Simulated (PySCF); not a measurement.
**CS2: single-point calculation**

System: CS2.
Method: HF/3-21G, RHF (PySCF 2.14.0).

A bond length was changed on purpose from its optimised value.

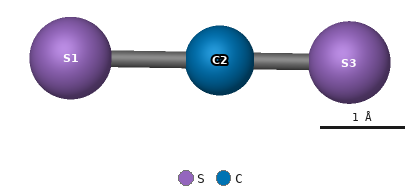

The input geometry (ball-and-stick view, seen at a tilt; atoms are numbered from 1 in the order of the input).

The input (calc.py):
```python
from pyscf import gto, scf

mol = gto.M(
    atom='''
S      1.560553    -0.179400     0.838467
C      0.000000     0.000000     0.000000
S     -1.357000     0.156000    -0.729100
''',
    basis='3-21g',
    spin=0,
    verbose=3,
    max_memory=1860,
)

mf = scf.RHF(mol)
mf.conv_tol = 1e-10
mf.kernel()
if not mf.converged:
    mf = mf.newton().run(mf.mo_coeff, mf.mo_occ)

e_final = mf.e_tot
print('E = %.10f Eh' % e_final)
```

Machine: 1 thread of Intel Xeon @ 2.70GHz, 189 GiB of memory available, shared host.

Command:
```bash
OMP_NUM_THREADS=1 python calc.py
```

Log:
```
converged SCF energy = -828.733853044675
E = -828.7338530447 Eh
```

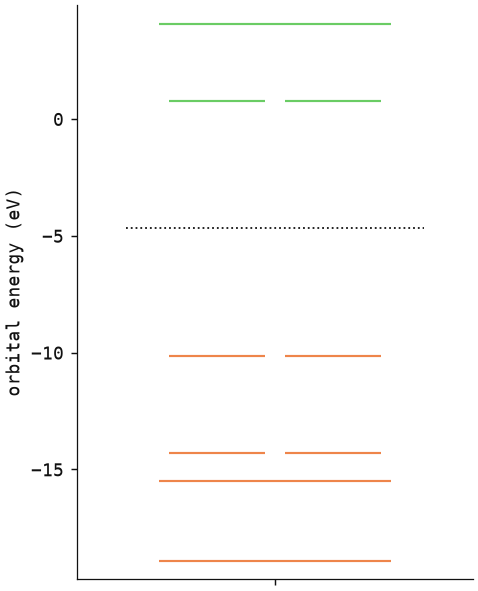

Orbital energies near the frontier; the dotted line parts filled from empty levels, and levels within 0.02 eV of each other stand side by side. Highest filled −10.13 eV, lowest empty 0.78 eV, 10.91 eV apart.

Summary:

```tsv
quantity	value
outcome	converged
total energy	−828.733853 hartree
basis functions	35
HOMO	−10.13 eV
LUMO	0.78 eV
dipole moment	1.71 D
wall time	0.83 s
peak memory	0.1 GiB
```
